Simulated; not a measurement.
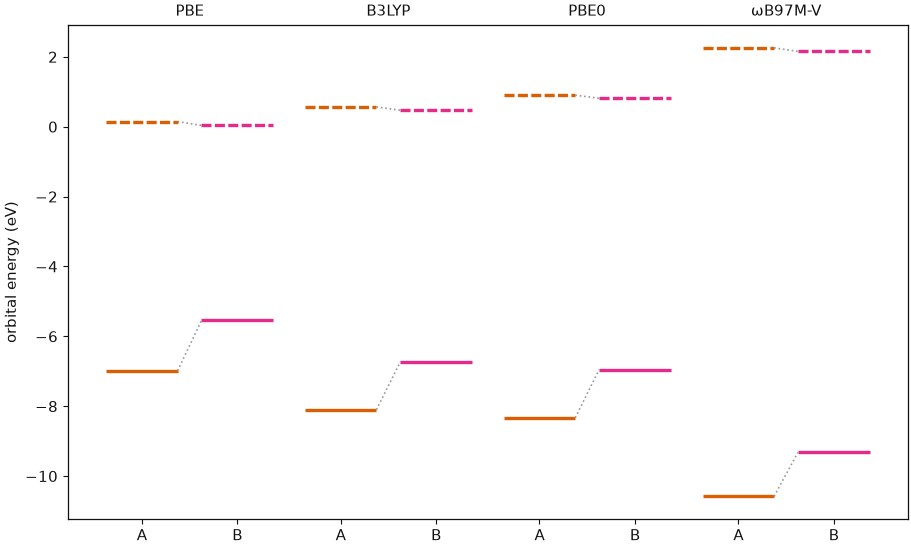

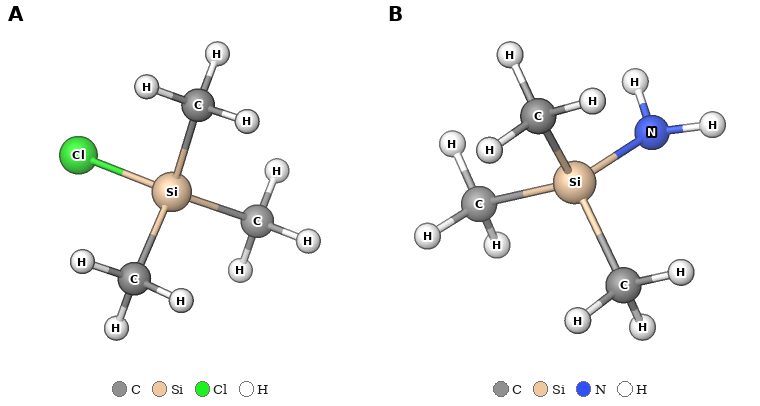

One change: A, C₃H₉ClSi (SMILES C[Si](C)(C)Cl), becomes B, C₃H₁₁NSi (SMILES C[Si](C)(C)N). Cl on Si is replaced by NH₂. HOMO (solid) and LUMO (dashed) computed in def2-TZVPP at PBE0-D4/def2-TZVP geometries, both minima by their frequencies, gas phase. Empty levels above zero depend strongly on the basis.

Question: What does the change do to HOMO and LUMO?

Answer: PBE: the HOMO rises by 1.44 eV, the LUMO falls by 0.11 eV, and the separation goes from 7.13 to 5.58 eV. B3LYP: the HOMO rises by 1.37 eV, the LUMO falls by 0.10 eV, and the separation goes from 8.67 to 7.20 eV. PBE0: the HOMO rises by 1.38 eV, the LUMO falls by 0.09 eV, and the separation goes from 9.23 to 7.76 eV. ωB97M-V: the HOMO rises by 1.26 eV, the LUMO falls by 0.10 eV, and the separation goes from 12.84 to 11.47 eV.

Question: Do the functionals agree on the effect?

Answer: They agree on the direction for both levels; the HOMO shift lies between 1.26 and 1.44 eV and the LUMO shift between −0.11 and −0.09 eV, while the separations themselves differ by up to 5.9 eV between functionals.
